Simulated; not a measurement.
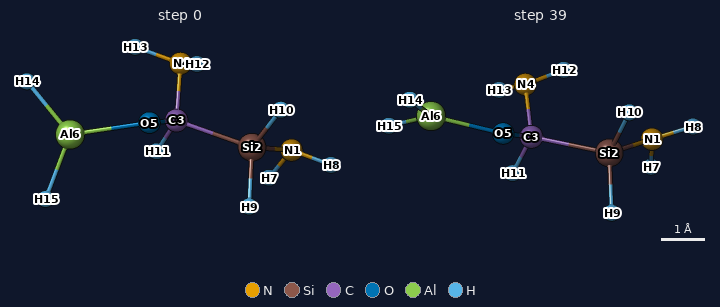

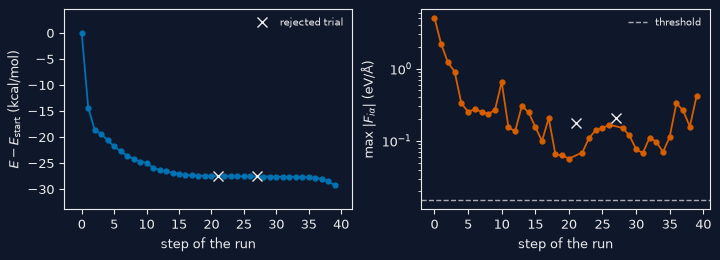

First and last geometry of a relaxation of CH9AlN2OSi, with the history of the run. A ball-and-stick model, seen at a tilt.

The run was meant to prepare an end point of a later path (inversion) calculation, from a guessed geometry; whether the relaxed structure still is that end point isn't judged here.

The calculation used an electronic-structure code, RKS PBE0/6-31G*. Set-up: no spin polarisation; force threshold 0.015 eV/Å; at most 40 steps.

Q: Did the run converge, and what did it change?

A: The relaxation stopped without meeting its thresholds, so the last structure isn't shown to be converged. It used up its limit of 40 steps. Over 37 accepted moves (39 points after the start) the energy falls by 29.2 kcal/mol. The largest force component goes from 5.1 to 0.42 eV/Å. The line search rejected the trial steps at points 21, 27 of the run, counted from 0. The largest move after the best rigid fit is that of H15, 2.02 Å. Largest moves by element: H 2.02 Å, N 0.76 Å, Al 0.48 Å, C 0.42 Å, O 0.32 Å, Si 0.15 Å. Some distances before and after: O5–Al6 1.882 → 1.740 Å, N4–H13 1.149 → 1.017 Å, N1–Si2 1.804 → 1.753 Å, C3–N4 1.402 → 1.450 Å. Bond angles that change, for instance: Si2–N1–H7 105.3° → 119.2°, Si2–N1–H8 106.8° → 117.9°, C3–O5–Al6 111.6° → 122.7°. Among other motions, groups turn about O5–Al6 by about 70°, C3–N4 by about 55°, C3–O5 by about 35°. Cost: 3.5 min on 2 threads of Intel(R) Xeon(R) Platinum 8259CL CPU @ 2.50GHz (Skylake/Cascade Lake), with other jobs on the host, peak memory 0.32 GiB.

```tsv
step	E − E(0), kcal/mol	largest force component, eV/Å	note
0	0.00	5.0659	
1	-14.33	2.1940	
2	-18.59	1.2246	
3	-19.36	0.9125	
4	-20.59	0.3318	
5	-21.77	0.2535	
6	-22.69	0.2740	
7	-23.52	0.2543	
8	-24.16	0.2374	
9	-24.67	0.2663	
10	-24.92	0.6570	
12	-26.32	0.1356	
13	-26.57	0.3048	
15	-27.00	0.1566	
16	-27.27	0.0994	
18	-27.40	0.0649	
19	-27.41	0.0631	
21	-27.41	0.1784	rejected
22	-27.47	0.0690	
24	-27.51	0.1407	
25	-27.52	0.1500	
27	-27.53	0.2052	rejected
28	-27.55	0.1514	
30	-27.58	0.0771	
31	-27.59	0.0676	
33	-27.62	0.0978	
34	-27.64	0.0699	
36	-27.81	0.3328	
37	-27.97	0.2638	
39	-29.20	0.4179
```
